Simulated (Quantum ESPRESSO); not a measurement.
# Band gap under strain: In₂Se₂ monolayer

Runs of an In₂Se₂ monolayer, by RPBE in Quantum ESPRESSO; each point is a run of its own. Spin–orbit coupling is left out.

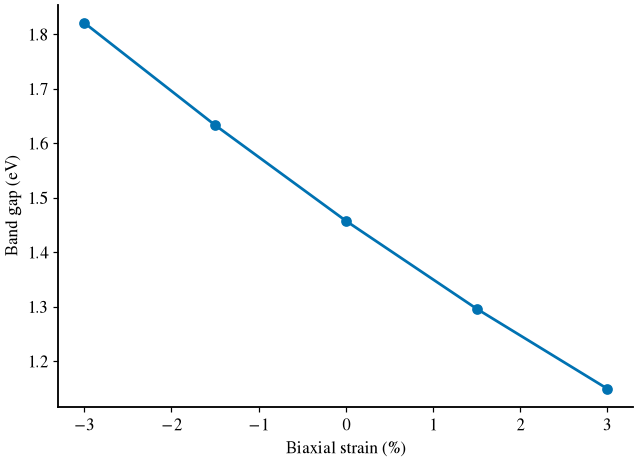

The gap is 1.46 eV in the starting cell, from which the strain counts, 1.82 eV at −3 % and 1.15 eV at +3 %. Among these cells the one at +1.5 % has the lowest energy, so the starting cell isn't quite the equilibrium of this functional. The gaps are taken between the mesh's k-points, so a finer mesh can make them a little smaller.

| Biaxial strain (%) | Band gap (eV) |
| --- | --- |
| −3 | 1.82 |
| −1.5 | 1.63 |
| 0 | 1.46 |
| 1.5 | 1.30 |
| 3 | 1.15 |

Values given without a source come from calculations.

Measured cost: 4.4 min on 4 MPI ranks of Arm Neoverse V2, shared host (Quantum ESPRESSO, whole script of 5 runs, RPBE, InSe, k-mesh 12×12×1, cutoff 40 Ry).

[This study's Quantum ESPRESSO runs used version 7.5.]
